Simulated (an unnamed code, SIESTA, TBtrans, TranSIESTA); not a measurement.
# Green-function transport: Ir(111) with the stacking steps - - -

A study of how the conductance of Ir(111) with the stacking steps - - - changes with the level of theory. The current runs along the third cell vector; the first and last atoms are layers of the leads.

Method: PBE, numerical atomic orbitals (DZP), PseudoDojo norm-conserving files converted to PSML; other levels are named step by step, in the first sound run; inputs show where later runs differ, in SIESTA 5.4.2, TranSIESTA 5.4.2, TBtrans 5.4.2 and the unnamed code.

## Step 1: The structure

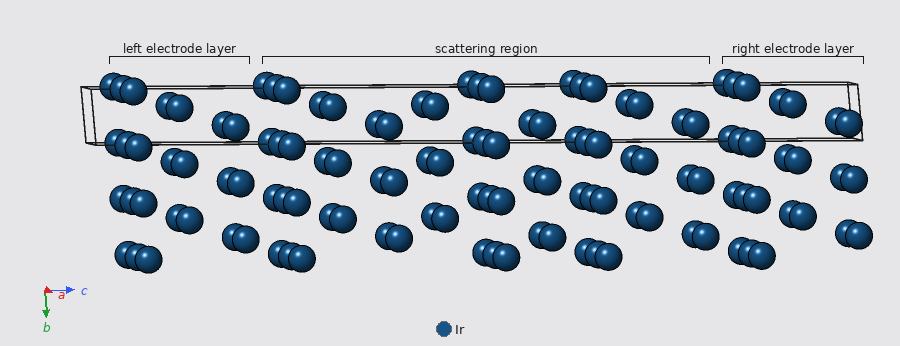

The starting structure, seen from the side, with the c axis across the page (iridium blue). 2×3×1 cells are drawn. Some periodic images of atoms are drawn too.

The cell holds 15 atoms: 15 Ir. Cell: a = 2.737 Å, b = 2.737 Å, c = 33.515 Å, α = 90.0°, β = 90.0°, γ = 60.0°. Regions: left electrode layer, 3 atoms (3 Ir); scattering region, 9 atoms (9 Ir); right electrode layer, 3 atoms (3 Ir). The structure's axis is c.

Coordinates:

```cif
data_structure
_symmetry_space_group_name_H-M 'P 1'
_symmetry_Int_Tables_number 1
_cell_length_a 2.7365
_cell_length_b 2.7365
_cell_length_c 33.5152
_cell_angle_alpha 90.000
_cell_angle_beta 90.000
_cell_angle_gamma 60.000
_cell_volume 217.35
loop_
_atom_site_label
_atom_site_type_symbol
_atom_site_fract_x
_atom_site_fract_y
_atom_site_fract_z
_atom_site_occupancy
Ir1 Ir 0.00000 0.00000 0.03333 1
Ir2 Ir 0.33333 0.33333 0.10000 1
Ir3 Ir 0.66667 0.66667 0.16667 1
Ir4 Ir 0.00000 0.00000 0.23333 1
Ir5 Ir 0.33333 0.33333 0.30000 1
Ir6 Ir 0.66667 0.66667 0.36667 1
Ir7 Ir 0.33333 0.33333 0.43333 1
Ir8 Ir 0.00000 0.00000 0.50000 1
Ir9 Ir 0.66667 0.66667 0.56667 1
Ir10 Ir 0.00000 0.00000 0.63333 1
Ir11 Ir 0.33333 0.33333 0.70000 1
Ir12 Ir 0.66667 0.66667 0.76667 1
Ir13 Ir 0.00000 0.00000 0.83333 1
Ir14 Ir 0.33333 0.33333 0.90000 1
Ir15 Ir 0.66667 0.66667 0.96667 1
```

## Step 2: The electrode

First the electrode alone: a periodic run of one principal layer, saved for the self-energies. Its Fermi level is the reference for all that follows.

Input file ELEC.fdf:

```
SystemLabel ELEC
NumberOfAtoms 3
NumberOfSpecies 1
%block ChemicalSpeciesLabel
  1 77 Ir
%endblock ChemicalSpeciesLabel
LatticeConstant 1.0 Ang
%block LatticeVectors
  2.736503 0.000000 0.000000
  1.368252 2.369881 0.000000
  0.000000 0.000000 6.703037
%endblock LatticeVectors
AtomicCoordinatesFormat Ang
%block AtomicCoordinatesAndAtomicSpecies
  0.000000 0.000000 1.117173 1
  1.368252 0.789960 3.351518 1
  2.736503 1.579921 5.585864 1
%endblock AtomicCoordinatesAndAtomicSpecies
XC.Functional GGA
XC.Authors PBE
PAO.BasisSize DZP
PAO.EnergyShift 0.01 Ry
PAO.SplitNorm 0.15
Mesh.Cutoff 300 Ry
ElectronicTemperature 300 K
Spin non-polarized
MaxSCFIterations 200
SCF.MustConverge true
SCF.DM.Tolerance 0.0001
SCF.H.Tolerance 0.001 eV
SCF.Mixer.Method Pulay
SCF.Mixer.Weight 0.05
SCF.Mixer.History 10
WriteMullikenPop 1
%block kgrid.MonkhorstPack
  10 0 0 0.0
  0 10 0 0.0
  0 0 14 0.0
%endblock kgrid.MonkhorstPack
Diag.ParallelOverK true
TS.HS.Save true
```

The run is started by

```sh
$ OMP_NUM_THREADS=1 mpirun -n 4 siesta ELEC.fdf > dzp.lead.out
```

What it wrote:

```text
[set-up: chosen lines alone; mixer, timer, moment and ruler lines and repeats of a warning are left out throughout]
                           *  WELCOME TO SIESTA  *
reinit: Reading from file ELEC.fdf
reinit: System Label: ELEC
Semicore shell(s) with  8 electrons included in the valence for Ir
%block PAO.Basis                 # Define Basis set
# WARNING: This information might be incomplete!
Ir                    5                    # Species label, number of l-shells
 n=5   0   1                         # n, l, Nzeta
   2.552
   1.000
 n=6   0   2                         # n, l, Nzeta
   5.960      4.325
   1.000      1.000
 n=5   1   1                         # n, l, Nzeta
   3.009
   1.000
 n=6   1   1                         # n, l, Nzeta
   5.960
   1.000
 n=5   2   2                         # n, l, Nzeta
   4.830      3.273
   1.000      1.000
%endblock PAO.Basis
siesta: System type = bulk
initatomlists: Number of atoms, orbitals, and projectors:      3    57    96
redata: Spin configuration                          = none
redata: Mesh Cutoff                                 =   300.0000 Ry
redata: Max. number of SCF Iter                     =      200
Total number of electrons:    51.000000
siesta: k-grid: Number of k-points = 760
Attempting to read DM from file... Failed...
InitMesh: MESH = 30 x 30 x 72 = 64800
InitMesh: Mesh cutoff (required, used) =   300.000   318.877 Ry
[...]
iscf     Eharris(eV)        E_KS(eV)     FreeEng(eV)     dDmax    Ef(eV) dHmax(eV)
   scf:    1    -9450.890556    -9392.293867    -9392.298752  1.847895  0.755101  8.622790
   scf:    2    -9394.086833    -9393.201112    -9393.206111  0.062303  0.562540  7.822397
   scf:    3    -9399.392249    -9397.331845    -9397.338547  0.584366 -1.341195  0.091643
   scf:    4    -9397.335403    -9397.334639    -9397.341278  0.014755 -1.286039  0.225988
   scf:    5    -9397.340208    -9397.337570    -9397.344208  0.020800 -1.313720  0.012367
   scf:    6    -9397.337230    -9397.337438    -9397.344041  0.002280 -1.304070  0.050246
   scf:    7    -9397.337673    -9397.337591    -9397.344213  0.003571 -1.316808  0.007224
   scf:    8    -9397.337596    -9397.337593    -9397.344212  0.000196 -1.317236  0.006413
   scf:    9    -9397.337593    -9397.337593    -9397.344214  0.000697 -1.319376  0.000790
mix: Pulay -- inversion failed, > SVD [rank/size] 4 / 8
   scf:   10    -9397.337593    -9397.337593    -9397.344214  0.000107 -1.318980  0.002190
   scf:   11    -9397.337593    -9397.337593    -9397.344214  0.000058 -1.319153  0.001757
   scf:   12    -9397.337593    -9397.337593    -9397.344214  0.000137 -1.319542  0.000893
   scf:   13    -9397.337592    -9397.337593    -9397.344214  0.000099 -1.319856  0.000010
SCF Convergence by DM+H criterion
max |DM_out - DM_in|         :     0.0000986522
max |H_out - H_in|      (eV) :     0.0000102162
SCF cycle converged after 13 iterations
[...]
siesta: E_KS(eV) =            -9397.3376
[...]
Max    0.000011    constrained
[...]
siesta: Final energy (eV):
siesta:  Band Struct. =   -1629.778564
siesta:       Kinetic =    2622.055575
siesta:       Hartree =    1211.945550
siesta:         Edftu =       0.000000
siesta:       Eso     =       0.000000
siesta:    Ext. field =       0.000000
siesta:         Exch. =   -1671.471693
siesta:         Corr. =    -111.625447
siesta:     Bulk bias =       0.000000
siesta:   Exch.-corr. =   -1783.097141
siesta:  Ion-electron =   -5404.592903
siesta:       Ion-ion =   -6043.648674
siesta:       Ekinion =       0.000000
siesta: D3 dispersion =       0.000000
siesta:         Total =   -9397.337593
siesta:         Fermi =      -1.319856
[...]
WARNING: BASIS_ENTHALPY and BASIS_HARRIS_ENTHALPY files are deprecated. They will be removed in future releases.
[...]
Mulliken Atomic Populations:
Atom #   charge [q] valence [e]  Species
     1     0.000000   17.000000  Ir
     2    -0.000000   17.000000  Ir
     3     0.000000   17.000000  Ir
--------------------
 Total     0.000000
[...]
Job completed
Job completed
```

The job ended after 19 s (4 MPI ranks of Intel Xeon Platinum 8559C (Emerald Rapids), shared host; peak memory 0.71 GiB).

Numbers from this step:

* free energy: -9397.3442 eV
* Fermi energy: -1.320 eV
* orbitals: 57
* largest coupling past the next principal layer: 0 eV

SIESTA lists orbital radii in bohr. The longest on the lead's atoms, 5.96 bohr, is 3.15 Å, so two such orbitals overlap up to 6.31 Å; the nearest atoms of layers two apart are 9.08 Å apart. The projectors of the pseudopotentials let the Hamiltonian reach a little farther than the overlap.

The open system couples each principal layer to its neighbours alone. The stored Hamiltonian has no element past the next layer.

## Step 3: Self-consistent junction, 0 V, case PBE, DZP

This step: PBE, numerical atomic orbitals (DZP), PseudoDojo norm-conserving files converted to PSML; open system by non-equilibrium Green functions (TranSIESTA 5.4.2).

The scattering region is made self-consistent with the leads attached; the density comes from a contour in the complex plane, and the charge is free to flow in or out.

Input file DEV.fdf:

```
SystemLabel DEV
NumberOfAtoms 15
NumberOfSpecies 1
%block ChemicalSpeciesLabel
  1 77 Ir
%endblock ChemicalSpeciesLabel
LatticeConstant 1.0 Ang
%block LatticeVectors
  2.736503 0.000000 0.000000
  1.368252 2.369881 0.000000
  0.000000 0.000000 33.515183
%endblock LatticeVectors
AtomicCoordinatesFormat Ang
%block AtomicCoordinatesAndAtomicSpecies
  0.000000 0.000000 1.117173 1
  1.368252 0.789960 3.351518 1
  2.736503 1.579921 5.585864 1
  0.000000 0.000000 7.820209 1
  1.368252 0.789960 10.054555 1
  2.736503 1.579921 12.288900 1
  1.368252 0.789960 14.523246 1
  0.000000 0.000000 16.757592 1
  2.736503 1.579921 18.991937 1
  0.000000 0.000000 21.226283 1
  1.368252 0.789960 23.460628 1
  2.736503 1.579921 25.694974 1
  0.000000 0.000000 27.929319 1
  1.368252 0.789960 30.163665 1
  2.736503 1.579921 32.398010 1
%endblock AtomicCoordinatesAndAtomicSpecies
XC.Functional GGA
XC.Authors PBE
PAO.BasisSize DZP
PAO.EnergyShift 0.01 Ry
PAO.SplitNorm 0.15
Mesh.Cutoff 300 Ry
ElectronicTemperature 300 K
Spin non-polarized
MaxSCFIterations 200
SCF.MustConverge true
SCF.DM.Tolerance 0.002
SCF.H.Tolerance 0.03 eV
TS.SCF.DM.Tolerance 0.0001
TS.SCF.H.Tolerance 2.205e-04 Ry
SCF.Mixer.Method Pulay
SCF.Mixer.Weight 0.05
SCF.Mixer.History 10
WriteMullikenPop 1
%block kgrid.MonkhorstPack
  10 0 0 0.0
  0 10 0 0.0
  0 0 2 0.0
%endblock kgrid.MonkhorstPack
%block TS.Elecs
  Left
  Right
%endblock TS.Elecs
%block TS.Elec.Left
  HS ELEC.TSHS
  chemical-potential Left
  semi-inf-direction -A3
  electrode-position 1
  bulk true
  Eta 0.0001 eV
  Out-of-core true
  tbt.Out-of-core false
%endblock TS.Elec.Left
%block TS.Elec.Right
  HS ELEC.TSHS
  chemical-potential Right
  semi-inf-direction +A3
  electrode-position end -1
  bulk true
  Eta 0.0001 eV
  Out-of-core true
  tbt.Out-of-core false
%endblock TS.Elec.Right
%block TS.ChemPots
  Left
  Right
%endblock TS.ChemPots
%block TS.ChemPot.Left
  mu V/2
  contour.eq
    begin
      C-Left
      T-Left
    end
%endblock TS.ChemPot.Left
%block TS.Contour.C-Left
  part circle
  from -120.0 eV + V/2 to -10 kT + V/2
  points 40
  method g-legendre
%endblock TS.Contour.C-Left
%block TS.Contour.T-Left
  part tail
  from prev to inf
  points 10
  method g-fermi
%endblock TS.Contour.T-Left
%block TS.ChemPot.Right
  mu -V/2
  contour.eq
    begin
      C-Right
      T-Right
    end
%endblock TS.ChemPot.Right
%block TS.Contour.C-Right
  part circle
  from -120.0 eV - V/2 to -10 kT - V/2
  points 40
  method g-legendre
%endblock TS.Contour.C-Right
%block TS.Contour.T-Right
  part tail
  from prev to inf
  points 10
  method g-fermi
%endblock TS.Contour.T-Right
TS.Elecs.Neglect.Principal true
TS.Contours.Eq.Pole 2.5 eV
%block TS.Contours.nEq
  neq
%endblock TS.Contours.nEq
%block TS.Contour.nEq.neq
  part line
  from -|V|/2 - 5 kT to |V|/2 + 5 kT
  delta 0.02 eV
  method mid-rule
%endblock TS.Contour.nEq.neq
Diag.ParallelOverK true
SaveElectrostaticPotential true
DM.UseSaveDM true
SolutionMethod transiesta
TS.Voltage 0 eV
TS.SCF.dQ.Converge false
TS.Contours.nEq.Eta 0.005 eV
```

The run is started by

```sh
$ OMP_NUM_THREADS=1 mpirun -n 4 siesta DEV.fdf > dzp.scf0.out
```

What it wrote:

```text
[set-up: chosen lines alone; mixer, timer, moment and ruler lines and repeats of a warning are left out throughout]
                           *  WELCOME TO SIESTA  *
reinit: Reading from file DEV.fdf
reinit: System Label: DEV
Semicore shell(s) with  8 electrons included in the valence for Ir
# WARNING: This information might be incomplete!
siesta: System type = bulk
initatomlists: Number of atoms, orbitals, and projectors:     15   285   480
redata: Spin configuration                          = none
redata: Mesh Cutoff                                 =   300.0000 Ry
redata: Max. number of SCF Iter                     =      200
Total number of electrons:   255.000000
siesta: k-grid: Number of k-points = 116
Electrode: Left has very few k-points in the semi-infinite direction, at least 20 is recommended.
ts: Voltage                                         =    0.0000 Volts
ts: Electronic temperature                          =  300.000000 K
ts: Solution method                                 =    BTD
ts:           >> Electrodes <<
ts: >> Left
ts:   Semi-infinite direction for electrode         = negative wrt. E3
ts:   Chemical shift                                =    0.000000 eV
ts:   Electronic temperature                        =  300.000000 K
ts:   Bulk H, S in electrode region                 =    T
ts: >> Right
ts:   Semi-infinite direction for electrode         = positive wrt. E3
ts:   Chemical shift                                =    0.000000 eV
ts:   Electronic temperature                        =  300.000000 K
ts:   Bulk H, S in electrode region                 =    T
ts:            >> Residual contour <<
ts:    Number of poles                              =   16
ts:          >> Equilibrium contour <<
 Left principal cell is perfect!
 Right principal cell is perfect!
Attempting to read DM, EDM from TSDE file... Failed...
Attempting to read DM from file... Failed...
transiesta: Initialization run using siesta
InitMesh: MESH = 30 x 30 x 360 = 324000
InitMesh: Mesh cutoff (required, used) =   300.000   318.877 Ry
[...]
iscf     Eharris(eV)        E_KS(eV)     FreeEng(eV)     dDmax    Ef(eV) dHmax(eV)
   scf:    1   -47252.741024   -46960.862100   -46960.884566  1.860153  0.784227 23.760583
   scf:    2   -46691.860565   -46877.412023   -46877.439884  0.152264  0.130017175.120260
   scf:    3   -46835.960441   -46948.739714   -46948.762428  0.152785  0.575550 89.883652
   scf:    4   -46953.220562   -46951.371628   -46951.393878  0.046298  0.754084 77.093405
   scf:    5   -46982.935154   -46974.283734   -46974.313204  0.607723 -2.425731 63.162899
   scf:    6   -46961.883223   -46982.832391   -46982.859699  0.083716 -2.470382 33.722916
   scf:    7   -46978.353274   -46985.302913   -46985.331604  0.058721 -2.530577 20.135341
   scf:    8   -46985.648862   -46985.483190   -46985.511857  0.001926 -2.529521 18.768682
   scf:    9   -46986.940687   -46986.538090   -46986.566532  0.014379 -2.538264  4.649981
   scf:   10   -46985.227411   -46986.243631   -46986.271845  0.014400 -2.547862 10.987072
   scf:   11   -46985.970909   -46986.112615   -46986.140821  0.002200 -2.552095 12.793445
   scf:   12   -46986.744414   -46986.591769   -46986.620243  0.008307 -2.547012  2.367193
   scf:   13   -46986.512800   -46986.592353   -46986.621067  0.009097 -2.565210  2.708178
   scf:   14   -46986.613939   -46986.615039   -46986.643704  0.002898 -2.565774  0.074440
   scf:   15   -46986.615042   -46986.615079   -46986.643740  0.000373 -2.565075  0.096657
   scf:   16   -46986.615110   -46986.615098   -46986.643761  0.000443 -2.566581  0.050271
   scf:   17   -46986.615114   -46986.615106   -46986.643767  0.000108 -2.566819  0.041086
   scf:   18   -46986.615109   -46986.615111   -46986.643771  0.000392 -2.568342  0.011812
SCF Convergence by DM+H criterion
max |DM_out - DM_in|         :     0.0003915192
max |H_out - H_in|      (eV) :     0.0118117462
SCF cycle converged after 18 iterations
[...]
*  WELCOME TO TRANSIESTA  *
[...]
transiesta: Charge distribution, target =    255.00000
Total charge                  [Q]  :    255.00000
Device                        [D]  :    152.50774
Left                          [E1] :    50.50745
Left                 / device [C1] :     0.49180
Right                         [E2] :    50.50665
Right                / device [C2] :     0.49264
Other                         [O]  :      0.49372
Excess charge                [dQ]  :  5.11591E-13
ts-q:         D        E1        C1        E2        C2         dQ
ts-q:   152.424    50.507     0.501    50.507     0.497 -0.697E-01
[...]
iscf     Eharris(eV)        E_KS(eV)     FreeEng(eV)     dDmax    Ef(eV) dHmax(eV)
ts-scf:    1   -53174.356572   -53174.684611   -53174.684611  0.005771 -2.568342  5.266669
ts-q:   154.412    50.507     0.555    50.507     0.556  0.203E+01
ts-scf:    2   -52965.383054   -53145.275829   -53145.275829  0.092307 -2.568342114.058317
ts-q:   152.494    50.507     0.484    50.507     0.489 -0.259E-01
ts-scf:    3   -53168.166921   -53174.352525   -53174.352525  0.088366 -2.568342  1.298586
ts-q:   152.498    50.507     0.496    50.507     0.491 -0.762E-02
ts-scf:    4   -53174.888532   -53174.625978   -53174.625978  0.007154 -2.568342  1.174410
ts-q:   152.499    50.507     0.495    50.507     0.495 -0.380E-02
ts-scf:    5   -53174.756456   -53174.693930   -53174.693930  0.002475 -2.568342  0.748294
ts-q:   152.501    50.507     0.495    50.507     0.494 -0.288E-02
ts-scf:    6   -53174.673210   -53174.683297   -53174.683297  0.000809 -2.568342  0.361773
ts-q:   152.503    50.507     0.494    50.507     0.494 -0.825E-03
ts-scf:    7   -53174.674906   -53174.677795   -53174.677795  0.000497 -2.568342  0.201025
ts-q:   152.508    50.507     0.493    50.507     0.493  0.201E-02
ts-scf:    8   -53174.623581   -53174.649128   -53174.649128  0.000532 -2.568342  0.128057
ts-q:   152.507    50.507     0.493    50.507     0.493  0.866E-03
ts-scf:    9   -53174.642664   -53174.646622   -53174.646622  0.000087 -2.568342  0.045547
ts-q:   152.506    50.507     0.493    50.507     0.493 -0.544E-04
ts-scf:   10   -53174.640679   -53174.644243   -53174.644243  0.000097 -2.568342  0.023736
ts-q:   152.507    50.507     0.493    50.507     0.493  0.681E-03
ts-scf:   11   -53174.653847   -53174.648588   -53174.648588  0.000096 -2.568342  0.033705
ts-q:   152.507    50.507     0.493    50.507     0.493  0.523E-03
ts-scf:   12   -53174.661625   -53174.655207   -53174.655207  0.000140 -2.568342  0.012725
ts-q:   152.507    50.507     0.493    50.507     0.493  0.433E-03
ts-scf:   13   -53174.661735   -53174.658528   -53174.658528  0.000065 -2.568342  0.001662
SCF Convergence by DM+H criterion
max |DM_out - DM_in|         :     0.0000652418
max |H_out - H_in|      (eV) :     0.0016616315
     Q(TS) - Q(dev)          :     0.0004331199
SCF cycle converged after 13 iterations
[...]
siesta: E_KS(eV) =           -46986.5993
[...]
Max    0.305927    constrained
[...]
Max    0.305927    constrained
[...]
transiesta: Charge distribution, target =    255.00000
Total charge                  [Q]  :    255.00043
Device                        [D]  :    152.50650
Left                          [E1] :    50.50745
Left                 / device [C1] :     0.49293
Right                         [E2] :    50.50665
Right                / device [C2] :     0.49318
Other                         [O]  :      0.49372
Excess charge                [dQ]  :  4.33120E-04
[...]
siesta: Final energy (eV):
siesta:  Band Struct. =   -8471.048325
siesta:       Kinetic =   13110.879444
siesta:       Hartree =    5737.704871
siesta:         Edftu =       0.000000
siesta:       Eso     =       0.000000
siesta:    Ext. field =       0.000000
siesta:         Exch. =   -8357.428132
siesta:         Corr. =    -558.129889
siesta:     Bulk bias =       0.000000
siesta:   Exch.-corr. =   -8915.558021
siesta:  Ion-electron =  -26701.576763
siesta:       Ion-ion =  -30218.048859
siesta:       Ekinion =       0.000000
siesta: D3 dispersion =       0.000000
siesta:         Total =  -46986.599327
ts:         E-dN  =       0.000000
ts:     Band Stru =   -5082.138267
ts:       Kinetic =    7877.274588
ts:      Ion-elec =  -27656.031108
ts:         Total =  -53174.658528
siesta:         Fermi =      -2.568342
siesta: Atomic forces (eV/Ang):
siesta:      1    0.000003    0.000001   -0.000495
siesta:      2   -0.000003    0.000003   -0.006946
siesta:      3    0.000001   -0.000004    0.046448
siesta:      4    0.000001    0.000000    0.054464
siesta:      5   -0.000000    0.000005   -0.213599
siesta:      6   -0.000033   -0.000025    0.002241
siesta:      7    0.000002    0.000006    0.305912
siesta:      8   -0.000005   -0.000003   -0.305927
siesta:      9    0.000040    0.000018   -0.001988
siesta:     10   -0.000003   -0.000002    0.213393
siesta:     11   -0.000003    0.000003   -0.115808
siesta:     12    0.000004   -0.000002    0.040174
siesta:     13    0.000000    0.000000   -0.016925
siesta:     14   -0.000006    0.000002   -0.000989
siesta:     15    0.000003   -0.000003    0.000043
siesta: ----------------------------------------
siesta:    Tot   -0.000000    0.000000   -0.000001
[...]
WARNING: BASIS_ENTHALPY and BASIS_HARRIS_ENTHALPY files are deprecated. They will be removed in future releases.
[...]
Mulliken Atomic Populations:
Atom #   charge [q] valence [e]  Species
     1     0.000296   16.999704  Ir
     2     0.000152   16.999848  Ir
     3    -0.001229   17.001229  Ir
     4     0.000737   16.999263  Ir
     5     0.007934   16.992066  Ir
     6    -0.016625   17.016625  Ir
     7     0.008655   16.991345  Ir
     8     0.008603   16.991397  Ir
     9    -0.016570   17.016570  Ir
    10     0.007964   16.992036  Ir
    11     0.000270   16.999730  Ir
    12    -0.000523   17.000523  Ir
    13    -0.000126   17.000126  Ir
    14     0.000290   16.999710  Ir
    15    -0.000261   17.000261  Ir
--------------------
 Total    -0.000433
[...]
Job completed
Job completed
```

The job ended after 2.3 min (4 MPI ranks; peak memory 1 GiB).

Numbers from this step:

- orbitals: 285
- excess charge of the open region: 4.33e-4 e

The open region is not held to a fixed charge; it ends 4.3e-4 electron over neutrality, which is small.

(Continued in part 2 of 4.)

[Logs are printed without paths, hosts, clocks, repeated set-up lines and the standing remarks that a program may print on its own settings, such as how far it seeks lower states.]

[Hosts, paths, dates, database ids (printed as entryN), source tags and the programs' standing remarks are cut or masked in the printed files.]

[The hand estimate by Mott's formula is printed only where it lies within 25 % of the full integral.]
